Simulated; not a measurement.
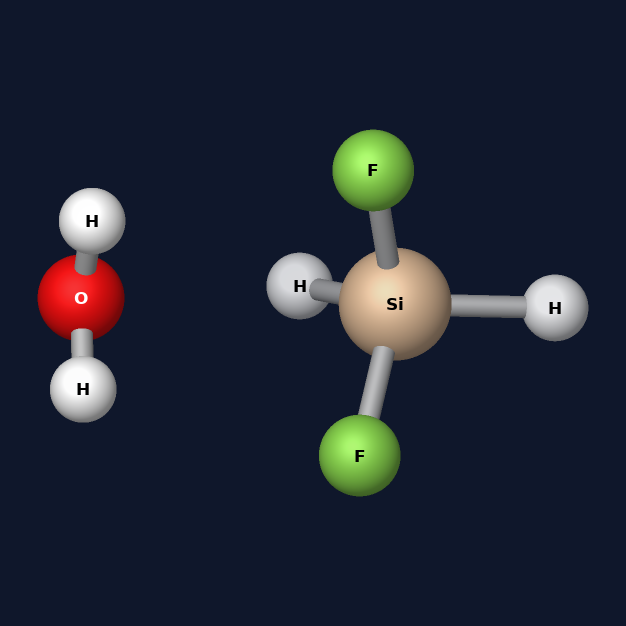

Rendered structure (ball-and-stick style).

The geometry was computed by an optimisation with PBE0-D4/def2-TZVP.

Q: Give the formula.

A: F2H4OSi, 8 atoms: 2 fluorine, 4 hydrogen, 1 oxygen and 1 silicon. Judged by distances it falls into 2 fragments: F2H2Si, H2O.

Q: How many sets of symmetry-equivalent atoms are there?

A: 6: 1 Si, 1 H, 2 F, 1 H, 2 H, 1 O.

Q: How many bonds of each kind are drawn?

A: 2 Si–H, 2 F–Si, 2 O–H. Sticks follow a distance rule.

Q: Which point group does it belong to?

A: Cs.

Cost: the PBE0-D4/def2-TZVP run behind this (8 atoms in its input) needed 47 s on 4 threads of Arm Neoverse V2. The host was shared, and the program was a development build.
